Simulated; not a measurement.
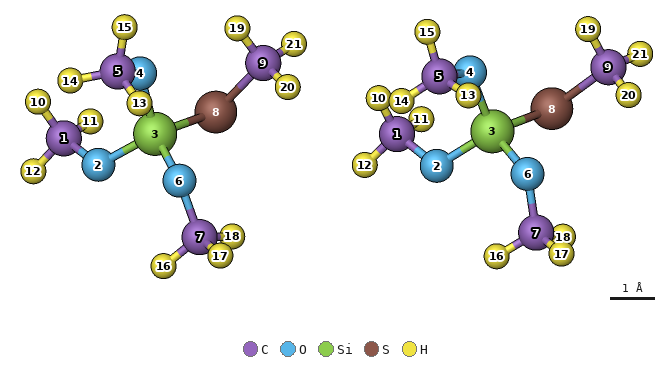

Two geometries of C₄H₁₂O₃SSi (coarse preliminary run), drawn at one scale. One is the start of a relaxation, the other its converged end. Style: ball-and-stick. Shown face on.

All numbers below come from RKS PBE-D4/def2-SVP. Set-up: force threshold 0.03 eV/Å; at most 200 steps.

Which of the two is the end point?

Answer. The left one is the relaxed one. The start comes from a force field. The atom that moves furthest after the best rigid fit is H15 (0.79 Å). Largest moves by element: H 0.79 Å, C 0.37 Å, O 0.34 Å, S 0.09 Å, Si 0.08 Å. Some distances before and after: C1–H10 1.047 → 1.114 Å, O4–C5 1.357 → 1.420 Å, Si3–S8 2.078 → 2.136 Å, C1–H11 1.161 → 1.114 Å. Bond angles that change, for instance: O6–Si3–S8 107.2° → 114.9°, C1–O2–Si3 118.3° → 124.9°, Si3–S8–C9 104.8° → 99.4°. Among other motions, groups turn about O4–C5 by about 20°, Si3–O6 by about 20°. The energy falls by 0.639 eV in 14 accepted moves (15 points after the start). Largest force component: 3.1 eV/Å at the start, 0.027 eV/Å at the end. The line search rejected the trial step at point 8 of the run, counted from 0. The forces were under the threshold at step 7 (counted from 0), but the run went on from there. The run took about 16 s of wall time on a shared GPU.

Hardware: one NVIDIA H100 GPU, with 6 threads (processor not recorded). The GPU was shared, and the program was a development build.
